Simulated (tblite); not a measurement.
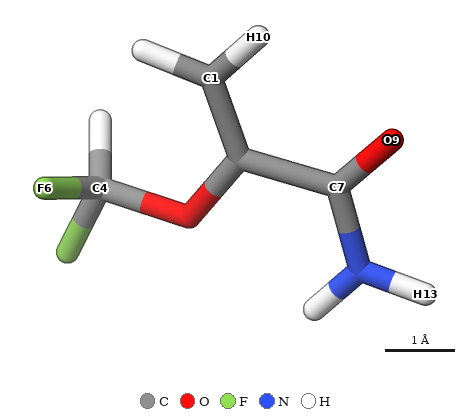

**Figure 1.** The starting structure (stick view, seen at a tilt; atoms are numbered from 1 in the order of the input).

C4H5F2NO2: geometry relaxation

The run: geometry relaxation of C4H5F2NO2, SMILES C=C(OC(F)F)C(N)=O. Method and program: GFN2-xTB geometry optimisation, gas phase (tblite 0.8.0).

### The input
```
{"job": {"xc": "GFN2-xTB", "basis": "xTB", "kind": "relax"}, "charge": 0, "multiplicity": 1}
C     -0.193500     1.628000     0.247400
C     -0.282100     0.300000     0.100800
O      0.744400    -0.559100    -0.278400
C      2.021500     0.011900    -0.471700
F      2.868000    -1.023000    -0.723700
F      2.006400     0.796100    -1.564500
C     -1.607700    -0.337500     0.410800
N     -1.635200    -1.678900     0.195200
O     -2.580000     0.264900     0.831200
H     -1.075500     2.204900     0.567200
H      0.684900     2.208300     0.036400
H      2.386100     0.545500     0.415100
H     -2.506800    -2.180700     0.378300
H     -0.831100    -2.181100    -0.166400
```

The first line tells a small driver script what to run in tblite; the rest is the geometry in Å.

Launch command:
```bash
OMP_NUM_THREADS=1 python <driver script> task.json out
```

### Log
```
step      E/eV     max force
  0    -860.22237    1.846
  1    -860.30844    0.664
  2    -860.32667    0.546
  3    -860.33718    0.339
  4    -860.34511    0.269
  5    -860.34904    0.242
  6    -860.35211    0.181
  7    -860.35483    0.115
  8    -860.35618    0.086
  9    -860.35704    0.078
 10    -860.35771    0.068
 11    -860.35837    0.075
 12    -860.35933    0.091
 13    -860.36077    0.108
 14    -860.36236    0.113
 15    -860.36345    0.083
 16    -860.36405    0.058
 17    -860.36455    0.069
 18    -860.36514    0.066
 19    -860.36581    0.068
 20    -860.36640    0.062
 21    -860.36688    0.060
 22    -860.36731    0.045
 23    -860.36764    0.044
 24    -860.36782    0.030
 25    -860.36782    0.030
 26    -860.36787    0.027
 27    -860.36799    0.041
 28    -860.36804    0.043
 29    -860.36811    0.041
 30    -860.36830    0.038
 31    -860.36836    0.039
 32    -860.36844    0.034
 33    -860.36853    0.036
 34    -860.36861    0.030
 35    -860.36868    0.024
 36    -860.36874    0.023
 37    -860.36880    0.025
 38    -860.36886    0.025
 39    -860.36892    0.019
 40    -860.36896    0.016
 41    -860.36901    0.020
 42    -860.36907    0.025
 43    -860.36915    0.026
 44    -860.36922    0.021
 45    -860.36927    0.019
 46    -860.36930    0.016
 47    -860.36934    0.018
 48    -860.36937    0.019
 49    -860.36941    0.017
 50    -860.36944    0.013
 51    -860.36946    0.015
 52    -860.36950    0.021
 53    -860.36955    0.029
 54    -860.36961    0.027
 55    -860.36964    0.015
 56    -860.36966    0.010
 57    -860.36967    0.011
 58    -860.36968    0.011
 59    -860.36970    0.014
 60    -860.36972    0.013
 61    -860.36974    0.010
 62    -860.36974    0.011
 63    -860.36975    0.009
 64    -860.36976    0.009
 65    -860.36977    0.012
 66    -860.36978    0.009
 67    -860.36978    0.007
 68    -860.36979    0.007
 69    -860.36980    0.010
 70    -860.36982    0.014
 71    -860.36984    0.016
 72    -860.36985    0.011
 73    -860.36987    0.008
 74    -860.36988    0.009
 75    -860.36988    0.007
 76    -860.36989    0.006
 77    -860.36989    0.003
```

### Trajectory as extended XYZ (Å, eV, eV/Å), 12 frames, from step=0 to step=77
```
14
Properties=species:S:1:pos:R:3:forces:R:3 step=0 energy=-860.22237
C    -0.1935    1.6280    0.2474   -0.4010  -0.0570   0.0320
C    -0.2821    0.3000    0.1008   -0.0980   1.0410   0.3170
O     0.7444   -0.5591   -0.2784    0.8930   0.6380  -0.0560
C     2.0215    0.0119   -0.4717   -1.2110  -1.3770  -0.2120
F     2.8680   -1.0230   -0.7237   -0.5560   0.6670   0.1070
F     2.0064    0.7961   -1.5645    0.2630  -0.0670   0.3030
C    -1.6077   -0.3375    0.4108   -0.4920  -0.8130   0.0900
N    -1.6352   -1.6789    0.1952   -0.1620  -0.0880   0.0120
O    -2.5800    0.2649    0.8312    0.8240  -0.0860  -0.3080
H    -1.0755    2.2049    0.5672    0.5680  -0.6370  -0.2330
H     0.6849    2.2083    0.0364    0.0810  -0.0050  -0.0040
H     2.3861    0.5455    0.4151    0.0400   0.2380  -0.0670
H    -2.5068   -2.1807    0.3783    0.5720   0.3050  -0.1300
H    -0.8311   -2.1811   -0.1664   -0.3210   0.2400   0.1490
14
Properties=species:S:1:pos:R:3:forces:R:3 step=7 energy=-860.35483
C    -0.1849    1.6401    0.2419    0.0120  -0.0530   0.0220
C    -0.2802    0.3219    0.1234    0.0200   0.0380  -0.0290
O     0.7347   -0.5410   -0.2752    0.0400   0.0470  -0.0360
C     1.9683   -0.0122   -0.4633    0.0550   0.0010   0.0470
F     2.8109   -1.0212   -0.7167   -0.0410  -0.0890   0.0310
F     2.0248    0.7973   -1.5463   -0.0590   0.0060  -0.0550
C    -1.5919   -0.3594    0.4127   -0.0720   0.0550   0.0340
N    -1.6261   -1.6863    0.1908    0.0660  -0.0120  -0.0080
O    -2.5413    0.2747    0.8185    0.0120  -0.0530   0.0040
H    -1.0669    2.1674    0.5602    0.0260   0.0180   0.0020
H     0.7001    2.2134    0.0331   -0.0380   0.0080  -0.0040
H     2.3662    0.5646    0.3958   -0.0950  -0.0290   0.0120
H    -2.4876   -2.1792    0.3703    0.1020   0.0340  -0.0400
H    -0.8269   -2.1807   -0.1674   -0.0270   0.0310   0.0210
14
Properties=species:S:1:pos:R:3:forces:R:3 step=14 energy=-860.36236
C    -0.1802    1.6485    0.2504   -0.0220   0.0410  -0.0420
C    -0.2854    0.3348    0.1177    0.0160   0.0210   0.0180
O     0.7126   -0.5361   -0.2932    0.0470  -0.0500  -0.0330
C     1.9530   -0.0241   -0.4648   -0.0020  -0.0270   0.0150
F     2.7860   -1.0470   -0.6949   -0.0160  -0.0130   0.0210
F     2.0218    0.7737   -1.5550    0.0430   0.0230  -0.0460
C    -1.5870   -0.3509    0.4156   -0.0900  -0.0540   0.0420
N    -1.5941   -1.6774    0.1936   -0.0310  -0.0640  -0.0150
O    -2.5463    0.2600    0.8300   -0.0140   0.0430   0.0040
H    -1.0568    2.1778    0.5711   -0.0640   0.0480   0.0610
H     0.6943    2.2277    0.0278    0.0760   0.0200  -0.0120
H     2.3284    0.5549    0.4003    0.0130   0.0080  -0.0040
H    -2.4522   -2.1788    0.3497   -0.0030  -0.0300   0.0080
H    -0.7947   -2.1634   -0.1705    0.0480   0.0340  -0.0160
14
Properties=species:S:1:pos:R:3:forces:R:3 step=21 energy=-860.36688
C    -0.1870    1.6619    0.2456    0.0070  -0.0170   0.0570
C    -0.2960    0.3469    0.1193   -0.0070  -0.0110  -0.0220
O     0.6962   -0.5249   -0.3128   -0.0020  -0.0310  -0.0200
C     1.9458   -0.0335   -0.4695   -0.0250   0.0070   0.0160
F     2.7680   -1.0722   -0.6708   -0.0310   0.0250   0.0070
F     2.0452    0.7519   -1.5679    0.0460  -0.0130  -0.0100
C    -1.5954   -0.3517    0.4244   -0.0260   0.0040  -0.0150
N    -1.5833   -1.6772    0.1923    0.0120   0.0080  -0.0050
O    -2.5571    0.2532    0.8407   -0.0090   0.0130   0.0190
H    -1.0511    2.1963    0.5968   -0.0150   0.0110  -0.0030
H     0.6958    2.2324    0.0209   -0.0090  -0.0090  -0.0240
H     2.3102    0.5505    0.3962    0.0450   0.0200   0.0000
H    -2.4274   -2.2057    0.3379    0.0220   0.0120   0.0100
H    -0.7647   -2.1284   -0.1754   -0.0080  -0.0200  -0.0100
14
Properties=species:S:1:pos:R:3:forces:R:3 step=28 energy=-860.36804
C    -0.1885    1.6630    0.2522   -0.0040   0.0060   0.0000
C    -0.3013    0.3494    0.1167    0.0070  -0.0050  -0.0040
O     0.6914   -0.5196   -0.3215   -0.0090   0.0010  -0.0060
C     1.9440   -0.0336   -0.4697   -0.0070   0.0060  -0.0040
F     2.7597   -1.0790   -0.6613   -0.0050   0.0050   0.0080
F     2.0593    0.7451   -1.5721    0.0180  -0.0080  -0.0010
C    -1.5999   -0.3511    0.4248    0.0380  -0.0050  -0.0190
N    -1.5804   -1.6763    0.1901   -0.0030   0.0170   0.0010
O    -2.5604    0.2519    0.8458   -0.0110  -0.0110   0.0090
H    -1.0509    2.2007    0.6040    0.0060  -0.0020   0.0030
H     0.6937    2.2303    0.0156   -0.0170  -0.0050   0.0050
H     2.3113    0.5531    0.3935    0.0050   0.0040   0.0020
H    -2.4190   -2.2116    0.3393    0.0000   0.0020   0.0120
H    -0.7596   -2.1227   -0.1796   -0.0190  -0.0050  -0.0040
14
Properties=species:S:1:pos:R:3:forces:R:3 step=35 energy=-860.36868
C    -0.1917    1.6641    0.2524    0.0030   0.0020   0.0020
C    -0.3015    0.3506    0.1112    0.0000   0.0190  -0.0030
O     0.6916   -0.5145   -0.3317   -0.0100   0.0050  -0.0060
C     1.9461   -0.0312   -0.4705    0.0020  -0.0070  -0.0110
F     2.7590   -1.0806   -0.6512    0.0170  -0.0080   0.0080
F     2.0751    0.7412   -1.5757    0.0030   0.0020   0.0070
C    -1.5966   -0.3524    0.4221    0.0090   0.0060   0.0030
N    -1.5814   -1.6769    0.1860   -0.0160  -0.0040   0.0070
O    -2.5568    0.2465    0.8507    0.0090   0.0020   0.0040
H    -1.0530    2.1996    0.6102    0.0000  -0.0100  -0.0020
H     0.6887    2.2340    0.0171   -0.0010  -0.0010  -0.0020
H     2.3100    0.5573    0.3932   -0.0110   0.0040  -0.0020
H    -2.4209   -2.2046    0.3541   -0.0080  -0.0230  -0.0010
H    -0.7693   -2.1335   -0.1898    0.0040   0.0120  -0.0050
14
Properties=species:S:1:pos:R:3:forces:R:3 step=42 energy=-860.36907
C    -0.1926    1.6646    0.2523   -0.0020  -0.0150  -0.0070
C    -0.3012    0.3513    0.1048   -0.0100   0.0080   0.0000
O     0.6905   -0.5118   -0.3457   -0.0110   0.0030   0.0010
C     1.9474   -0.0315   -0.4720    0.0000   0.0040  -0.0100
F     2.7628   -1.0814   -0.6393    0.0030  -0.0070   0.0030
F     2.0899    0.7379   -1.5778    0.0000  -0.0020  -0.0020
C    -1.5953   -0.3529    0.4225   -0.0080   0.0160   0.0130
N    -1.5855   -1.6775    0.1863    0.0120  -0.0010  -0.0020
O    -2.5507    0.2478    0.8595    0.0010   0.0040   0.0060
H    -1.0551    2.1955    0.6150    0.0150  -0.0110  -0.0020
H     0.6857    2.2383    0.0164   -0.0110  -0.0120  -0.0020
H     2.3017    0.5606    0.3926   -0.0080   0.0050   0.0150
H    -2.4213   -2.2093    0.3619   -0.0030   0.0100  -0.0010
H    -0.7771   -2.1320   -0.1988    0.0220  -0.0030  -0.0110
14
Properties=species:S:1:pos:R:3:forces:R:3 step=49 energy=-860.36941
C    -0.1935    1.6627    0.2493    0.0040   0.0040   0.0050
C    -0.3028    0.3507    0.0987    0.0050  -0.0030   0.0040
O     0.6870   -0.5102   -0.3597    0.0000  -0.0110  -0.0080
C     1.9461   -0.0316   -0.4729   -0.0040   0.0030   0.0020
F     2.7640   -1.0821   -0.6262   -0.0080   0.0020   0.0060
F     2.1032    0.7337   -1.5792   -0.0030  -0.0010  -0.0010
C    -1.5940   -0.3523    0.4262   -0.0080   0.0020  -0.0010
N    -1.5841   -1.6761    0.1864    0.0020  -0.0020  -0.0020
O    -2.5454    0.2479    0.8724    0.0010  -0.0050   0.0060
H    -1.0540    2.1894    0.6208   -0.0030   0.0160   0.0030
H     0.6828    2.2369    0.0110    0.0060   0.0090  -0.0120
H     2.2871    0.5639    0.3951    0.0050  -0.0020   0.0050
H    -2.4192   -2.2077    0.3656    0.0030  -0.0050  -0.0050
H    -0.7778   -2.1256   -0.2097   -0.0010  -0.0070  -0.0020
14
Properties=species:S:1:pos:R:3:forces:R:3 step=56 energy=-860.36966
C    -0.1918    1.6647    0.2470   -0.0080   0.0020  -0.0050
C    -0.3043    0.3526    0.0966   -0.0020  -0.0020  -0.0010
O     0.6817   -0.5080   -0.3707    0.0040   0.0020   0.0030
C     1.9424   -0.0320   -0.4716    0.0030   0.0010   0.0020
F     2.7606   -1.0839   -0.6130   -0.0010   0.0010  -0.0020
F     2.1113    0.7301   -1.5784    0.0060   0.0000   0.0000
C    -1.5923   -0.3535    0.4305    0.0000  -0.0030   0.0040
N    -1.5817   -1.6764    0.1839   -0.0030   0.0000  -0.0020
O    -2.5414    0.2422    0.8873    0.0000  -0.0010   0.0030
H    -1.0475    2.1937    0.6265   -0.0050   0.0070   0.0020
H     0.6816    2.2394   -0.0029    0.0010  -0.0080  -0.0010
H     2.2745    0.5652    0.3988    0.0050  -0.0030  -0.0020
H    -2.4155   -2.2098    0.3639    0.0010  -0.0020  -0.0010
H    -0.7784   -2.1246   -0.2202   -0.0020   0.0060   0.0000
14
Properties=species:S:1:pos:R:3:forces:R:3 step=63 energy=-860.36975
C    -0.1942    1.6658    0.2445    0.0030  -0.0010   0.0010
C    -0.3062    0.3533    0.0964   -0.0020  -0.0010  -0.0020
O     0.6807   -0.5057   -0.3729    0.0010   0.0050   0.0030
C     1.9425   -0.0318   -0.4707    0.0010  -0.0010   0.0030
F     2.7592   -1.0854   -0.6096   -0.0020  -0.0010  -0.0010
F     2.1167    0.7292   -1.5775    0.0000   0.0010   0.0030
C    -1.5926   -0.3545    0.4334    0.0040  -0.0040   0.0030
N    -1.5821   -1.6765    0.1817   -0.0010   0.0020  -0.0020
O    -2.5400    0.2396    0.8958    0.0000  -0.0020   0.0020
H    -1.0464    2.1981    0.6277    0.0000  -0.0060  -0.0070
H     0.6806    2.2366   -0.0092   -0.0020   0.0040   0.0000
H     2.2741    0.5649    0.4004    0.0000  -0.0020  -0.0040
H    -2.4143   -2.2122    0.3627    0.0020   0.0020   0.0000
H    -0.7786   -2.1220   -0.2249   -0.0040   0.0030  -0.0010
14
Properties=species:S:1:pos:R:3:forces:R:3 step=70 energy=-860.36982
C    -0.1952    1.6666    0.2421   -0.0040   0.0010  -0.0030
C    -0.3068    0.3540    0.0957    0.0000   0.0030   0.0060
O     0.6803   -0.5044   -0.3741   -0.0030   0.0040   0.0020
C     1.9428   -0.0321   -0.4693    0.0020  -0.0050   0.0020
F     2.7567   -1.0879   -0.6066    0.0090  -0.0020  -0.0040
F     2.1215    0.7288   -1.5754   -0.0050  -0.0020   0.0010
C    -1.5916   -0.3551    0.4376   -0.0010   0.0020  -0.0140
N    -1.5827   -1.6755    0.1785    0.0020  -0.0010   0.0030
O    -2.5372    0.2367    0.9063    0.0070   0.0030   0.0070
H    -1.0485    2.1981    0.6239    0.0020   0.0000  -0.0010
H     0.6785    2.2383   -0.0139   -0.0060  -0.0010   0.0010
H     2.2745    0.5638    0.4021   -0.0030  -0.0010   0.0040
H    -2.4128   -2.2130    0.3633   -0.0010   0.0010   0.0000
H    -0.7803   -2.1187   -0.2325    0.0010  -0.0020  -0.0030
14
Properties=species:S:1:pos:R:3:forces:R:3 step=77 energy=-860.36989
C    -0.1977    1.6682    0.2382    0.0010  -0.0010  -0.0020
C    -0.3068    0.3550    0.0956    0.0010   0.0000   0.0000
O     0.6803   -0.5042   -0.3725   -0.0010  -0.0030   0.0010
C     1.9435   -0.0339   -0.4668    0.0000   0.0010  -0.0010
F     2.7566   -1.0903   -0.6056    0.0020   0.0010   0.0010
F     2.1229    0.7279   -1.5723   -0.0010   0.0030  -0.0010
C    -1.5898   -0.3552    0.4404    0.0000   0.0010   0.0020
N    -1.5824   -1.6744    0.1753   -0.0010  -0.0010   0.0000
O    -2.5318    0.2347    0.9188   -0.0010   0.0000   0.0000
H    -1.0520    2.1990    0.6187    0.0010  -0.0010   0.0010
H     0.6749    2.2410   -0.0186    0.0010   0.0000  -0.0020
H     2.2750    0.5607    0.4054    0.0020   0.0010   0.0020
H    -2.4110   -2.2129    0.3634   -0.0030   0.0000   0.0010
H    -0.7824   -2.1160   -0.2420    0.0000  -0.0010  -0.0020
```

### Results in brief

| quantity | value |
| --- | --- |
| outcome | converged |
| total energy | −860.3699 eV |
| hardware | 1 CPU thread, shared host |
| peak memory | 0.18 GiB |

Timing: the GFN2-xTB geometry optimisation behind this (14 atoms in its input) took 0.3 s of wall time on one thread of Arm Neoverse V2. The machine was shared, so the time is rough.
